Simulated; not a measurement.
# CoO: single-point calculation

The run: single-point calculation of CoO (F-43m, 2 atoms in the cell). Method and program: DFT r2SCAN+U, scalar-relativistic, plane waves, PAW, Ueff = 3.32 eV on Co d, no spin polarisation.

The structure was built on a prototype by a generator; it need not be a known phase. It belongs to a series of runs on one base structure; here: volume nm: 1.0 V/V0. Figures and captions count atoms from 1; the log counts them from 0 in places.

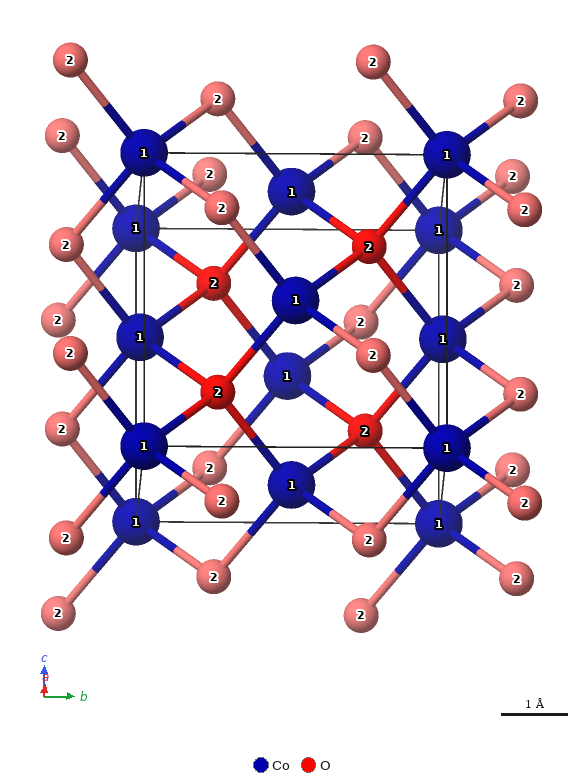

**Figure 1.** The structure as given in the input (ball-and-stick view of the cell 4 times as large as that of the calculation, set on its symmetry axes, seen at an oblique angle; neighbours outside the cell are drawn fainter; atoms are numbered from 1 in the order of the input). An atom can appear more than once, as a periodic image. Near neighbours in the periodic cell (some may lie outside the picture): Co has 4 O at 1.99 Å; O has 4 Co at 1.99 Å.

## Results in brief

- outcome: converged
- space group (tolerance 0.01 Å): F-43m (216)
- electrons treated: 23
- free energy: −5695.5067 eV
- Fermi energy: 9.746 eV
- gap on the k-point mesh: none (metallic)
- pressure: −24.39 GPa
- largest force (length of the vector): under 0.001 eV/Å
- hardware: 1 thread of Intel Xeon (Granite Rapids), 192 GiB of memory available, shared host
- wall time: 3.1 s
- peak memory: 0.4 GiB

## Notes

The run has no spin polarisation, so a magnetic state may lie lower. The cell is under a tension of 24 GPa at this level, so it is not at its equilibrium volume.

## The input
```yaml
crystal:
  lattice:
    - [0.0, 2.3018370267, 2.3018370267]
    - [2.3018370267, 0.0, 2.3018370267]
    - [2.3018370267, 2.3018370267, 0.0]
  atoms:
    - { symbol: Co, position: [0.0, 0.0, 0.0] }
    - { symbol: O, position: [0.25, 0.25, 0.25] }
basis:
  ecutwfc: 500
kpoints:
  mp_grid: { grid: [10, 10, 10] }
hamiltonian:
  xc: r2scan
  hubbard: { sites: [{ species: Co, l: d, u_eff: 3.32 }] }
scf:
  occupations: { method: gaussian, width: 0.02 }
output:
  forces: true
  stress: true
  eigenvalues: true
```

Run as:
```bash
dft run input.yaml --threads 1 --pin off --max-ram 2560MiB --backend cpu --events-out ev --progress --plain --runs-dir out
```

## Log
```
Co: projections on atomic orbitals take those of the free atom [Ne] 3s2 3p6 3d7 4s2, of charge +0.00 (hamiltonian.pseudopotentials.projection_atoms); the dataset's partial waves leave at most 1.4e-6 of an orbital's norm unspanned inside its sphere
O: projections on atomic orbitals take those of the free atom [He] 2s2 2p4, of charge +0.00 (hamiltonian.pseudopotentials.projection_atoms); the dataset's partial waves leave at most 1.9e-8 of an orbital's norm unspanned inside its sphere
Engine: dft, x86_64-unknown-linux-gnu
Pseudopotentials: kind: paw
Pseudopotential: Co, paw, valence charge 17, recommended cutoff 500 eV (meta_gga), Co.paw
Pseudopotential: O, paw, valence charge 6, recommended cutoff 500 eV (meta_gga), O.paw
Functional definition: r2SCAN
  parameter k0 = 0.174
  parameter k1 = 0.065
  parameter a1 = 4.9479
  exchange = r2scan_x(k0 = k0, k1 = k1, a1 = a1)
  correlation = r2scan_c
Crystal: 2 atoms, lattice volume = 24.392 Å³
Basis set: ecut = 500 eV, 609 PW (Γ), exchange–correlation on 96×96×96 points (64 copies of the dense FFT grid, shifted against one another)
Bands: 16, of which v1, the nominal top of the filled ones, is band 12 counted from 1 (11 counted from 0)
Symmetry: 24 space group operations
Space group: F-43m (ITA 216), of the structure as read, at distance tolerance 2.9e-5 Å
k-points: 47 of 1000 (time reversal used)
Non-local potential: Co, projectors of the file, l = 0: 3, l = 1: 2, l = 2: 3, l = 3: 1
Non-local potential: O, projectors of the file, l = 0: 2, l = 1: 2, l = 2: 1
PAW form: soft (Blöchl's): semilocal exchange-correlation on the pseudo side does not see the compensation charge
PAW frozen core: Co, regenerated for the run's functional (the file was generated under x = pbe(κ = 0.804, μ = 0.2195149727645171), c = pbe(β = 0.06672455060314922))
PAW frozen core: O, regenerated for the run's functional (the file was generated under x = pbe(κ = 0.804, μ = 0.2195149727645171), c = pbe(β = 0.06672455060314922))
PAW one-centre angular grid: Co, 590 points (default); XC on 160 Gauss nodes
PAW one-centre angular grid: O, 302 points (default); XC on 160 Gauss nodes
Initial density: superposition of atomic densities (chi_scale 0.1, normalization cell, long waves kept (reshape's long-wave potential 0.00 eV rms))
Initial wavefunctions: pseudopotential atomic-orbital guess
Functional: x = r2scan, c = r2scan; τ floored in thin density (d = 2e-4 eV/Å³)
SCF iter   1: F=—  HF=-5699.827477 eV  |F-HF|=—  |Δ(HF+E_count)|=         —  Δρ=4.84e-1  dr2=4.62e1  dr2_τ=7.33e-1  ethr=3.10e-3  ⟨swp⟩=4.9  Hψ=3499  notcnv=0
preconditioner: auto → none  [metal: Δε(μ)=0.007 eV  Ē_g=12.710 eV  σ=0.020 eV  W_gap=0.20  n_scr=8 (ndim 8)  ℏωp=29.1 eV  f_vac=0.000  D(μ)=3.86/eV (n_scr^D=58)  sad-step TF]
SCF iter   2: F=—  HF=-5699.641963 eV  |F-HF|=—  |Δ(HF+E_count)|=   1.86e-1  Δρ=4.42e-1  dr2=2.67e1  dr2_τ=2.08e0  ethr=3.10e-3  ⟨swp⟩=4.0  Hψ=2304  notcnv=0  defer=34
SCF iter   3: F=—  HF=-5695.473186 eV  |F-HF|=—  |Δ(HF+E_count)|=    4.17e0  Δρ=1.15e-1  dr2=1.81e0  dr2_τ=1.59e-1  ethr=3.10e-3  ⟨swp⟩=3.0  Hψ=2053  notcnv=0  defer=20
SCF iter   4: F=—  HF=-5695.617652 eV  |F-HF|=—  |Δ(HF+E_count)|=   1.44e-1  Δρ=5.94e-2  dr2=7.00e-1  dr2_τ=9.14e-2  ethr=3.10e-3  ⟨swp⟩=2.5  Hψ=1707  notcnv=0  defer=31
SCF iter   5: F=—  HF=-5695.491986 eV  |F-HF|=—  |Δ(HF+E_count)|=   1.26e-1  Δρ=1.07e-2  dr2=1.22e-2  dr2_τ=1.60e-3  ethr=3.05e-3  ⟨swp⟩=2.0  Hψ=1316  notcnv=0  defer=34
SCF iter   6: F=—  HF=-5695.517064 eV  |F-HF|=—  |Δ(HF+E_count)|=   2.51e-2  Δρ=2.10e-2  dr2=8.28e-2  dr2_τ=3.07e-3  ethr=5.32e-5  ⟨swp⟩=3.0  Hψ=1534  notcnv=0  defer=34
SCF iter   7: F=—  HF=-5695.506724 eV  |F-HF|=—  |Δ(HF+E_count)|=   1.03e-2  Δρ=1.65e-3  dr2=8.37e-4  dr2_τ=1.89e-5  ethr=5.32e-5  ⟨swp⟩=2.7  Hψ=1529  notcnv=0  defer=34
SCF iter   8: F=—  HF=-5695.506726 eV  |F-HF|=—  |Δ(HF+E_count)|=   1.33e-6  Δρ=7.44e-4  dr2=8.59e-5  dr2_τ=1.95e-6  ethr=3.64e-6  ⟨swp⟩=2.2  Hψ=1143  notcnv=0  defer=34
SCF iter   9: F=—  HF=-5695.506720 eV  |F-HF|=—  |Δ(HF+E_count)|=   5.53e-6  Δρ=3.50e-4  dr2=2.54e-5  dr2_τ=7.92e-7  ethr=3.73e-7  ⟨swp⟩=2.2  Hψ=918  notcnv=0  defer=34
SCF iter  10: F=—  HF=-5695.506717 eV  |F-HF|=—  |Δ(HF+E_count)|=   3.29e-6  Δρ=4.21e-5  dr2=3.92e-7  dr2_τ=1.61e-8  ethr=1.10e-7  ⟨swp⟩=1.0  Hψ=718  notcnv=0  defer=34
SCF iter  11: F=-5695.506717 eV  HF=-5695.506717 eV  |F-HF|=2.15e-9  |Δ(HF+E_count)|=   3.16e-8  Δρ=4.62e-6  dr2=3.00e-9  dr2_τ=5.95e-10  ethr=4.35e-10  ⟨swp⟩=7.2  Hψ=3244  notcnv=0
SCF 1 converged in 11 iterations: F = -5695.506717 eV  dr2 = 3.00e-9
  greatest PAW one-centre occupation: 1.004 electrons in one spin orbital (limit 2), on the Co atom at site 0 (counted from 0), in its partial waves of l = 1
```

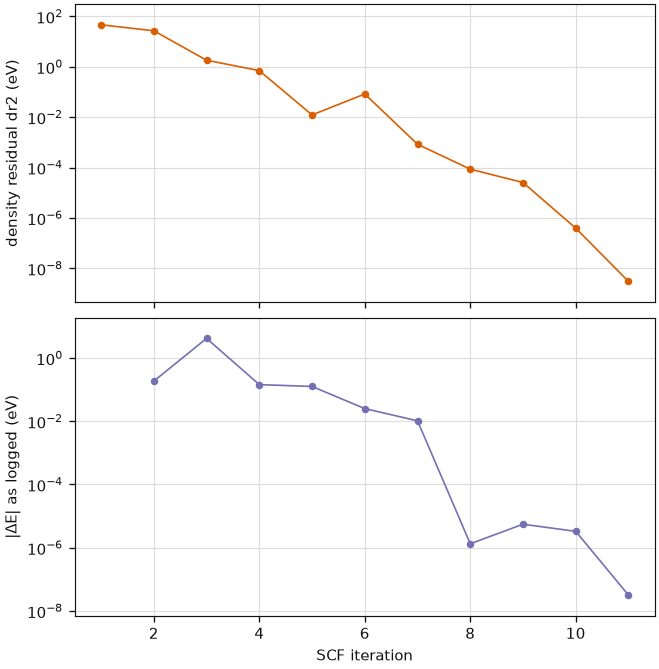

**Figure 2.** Convergence of the self-consistent field: density residual dr2 and size of the energy change against the SCF iteration. The residual comes down, with one marked jump up, by a factor of about 7, at step 6.

```
SCF converged after 11 iterations
Free energy (F): -5695.506717 eV
Harris-Foulkes:  -5695.506717 eV  (|F-HF|=2.15e-9)
Internal energy: -5695.505575 eV  (E = F + TS)
E sigma→0 (E₀):  -5695.506146 eV
Entropy (-TS):   -0.001142 eV (-0.571 meV/atom)
Fermi energy:    9.745604 eV
--- Per-component energies (eV) ---
  E_band       = -418.010244
  E_kinetic    = 618.921200
  E_local      = -3977.885565  (includes V_loc(G=0)·N_el)
  E_nonlocal   = 515.576857
  E_hartree    = 1644.891589
  E_xc         = -225.680551
  E_vxc        = -327.326491  (∫ρ·V_xc dr)
  E_hubbard    = 2.512932  (on-site DFT+U / exact-exchange correction)
  E_vhub       = -7.617064  (the Hubbard potential's part of the band-sum identity)
  E_paw        = -1687.284221  (= ΣΔE_a)
  E_vpaw       = -550.155726  (= ΣTr[D̂ρ^β])
  E_aug_tail   = 0.001010  (compensation charges beyond the density's cutoff)
  E_vtau       = 20.689989  (kinetic-family band-sum trace: ∫τ·v_τ [+ j·A + Jᵃ·Aᵃ] dr)
  E_ewald      = -2586.231679
  E_core_change = -0.327147  (= ΣΔE_core)
  E_smearing   = -0.001142  (= −TS)
  E_closure    = 0.000000  (closes the sum)
  Σ components = -5695.506717   (vs F -5695.506717, Δ=0.00e0)
--- Forces (eV/Å), atoms counted from 1 ---
  atom   1  Co    -0.00000000    -0.00000000    -0.00000000
  atom   2  O      0.00000000     0.00000000    -0.00000000
  max |Σ_I F_I| component: 2.54e-16 eV/Å
--- Stress (GPa, compression-positive) ---
      -24.386494       0.000000      -0.000000
       -0.000000     -24.386494      -0.000000
        0.000000      -0.000000     -24.386494
  P = ⅓ Tr σ = -24.3865 GPa (-243.865 kbar)
--- Band table (eV; the first three rows and the last of 47) ---
  k-point 0: bands = ["-88.2224", "-50.0979", "-50.0979", "-50.0979", "-11.1748", "4.1218", "4.1218", "4.1218", "7.1402", "7.1402", "10.2767", "11.0450", "11.0450", "11.0450", "24.4256", "24.4256"]
  k-point 1: bands = ["-88.2223", "-50.0996", "-50.0982", "-50.0982", "-11.1281", "3.9477", "4.1422", "4.1422", "7.1428", "7.1428", "10.4425", "10.9845", "10.9845", "11.1223", "23.3992", "24.5100"]
  k-point 2: bands = ["-88.2220", "-50.1039", "-50.0989", "-50.0989", "-11.0046", "3.5783", "4.1875", "4.1875", "7.1738", "7.1738", "10.1394", "10.8118", "10.8118", "12.0304", "21.4688", "24.5750"]
  k-point 46: bands = ["-88.2209", "-50.1121", "-50.1076", "-50.1046", "-10.5216", "3.1496", "3.9947", "4.6175", "7.5580", "7.6908", "8.0629", "9.3720", "9.6455", "17.0856", "20.0460", "20.3651"]
Occupation matrices written to [file]
```

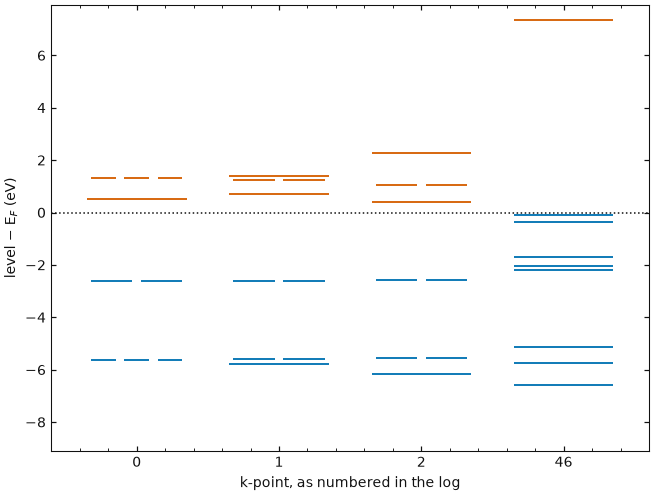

**Figure 3.** Kohn–Sham levels near the Fermi level (dotted) at the few k-points that the log prints; levels within 0.02 eV of each other stand side by side. The system is metallic on the full mesh.
